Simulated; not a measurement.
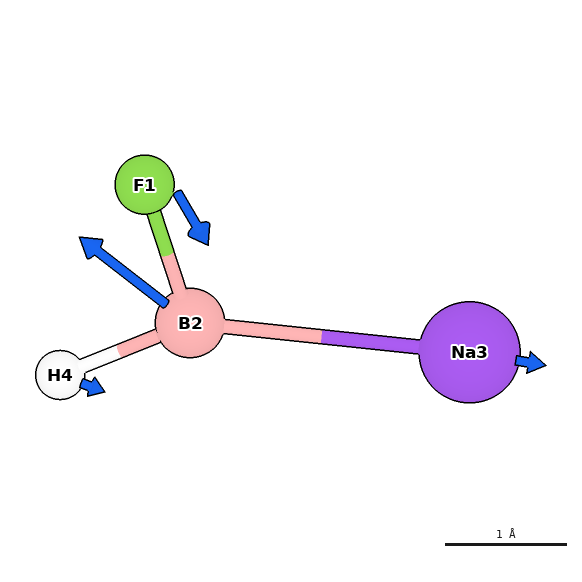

Arrows show the forces on the atoms, 0.4 Å of arrow for 1 eV/Å; forces under a tenth of the largest aren't drawn. Level of theory: ωB97M-V/def2-TZVPP.

### On which atom is the force largest, and how large is it?

On B2: 2.43 eV/Å.

### Along which bond is the force strongest?

F1–B2, now 1.420 Å: the forces pull its atoms together, so a first step downhill shortens it.

List the force components in the frame of the picture (x right, y up, z towards the viewer), in eV/Å.

```tsv
atom	Fx	Fy	Fz
F1	0.65	−1.10	−0.69
B2	−1.82	1.41	0.78
Na3	0.66	−0.12	0.00
H4	0.51	−0.19	−0.09
```

Timing: the wB97M-V/def2-TZVPP run behind this (4 atoms in its input) needed 2.8 s of wall time on 4 threads (processor not recorded). The program was a development build.
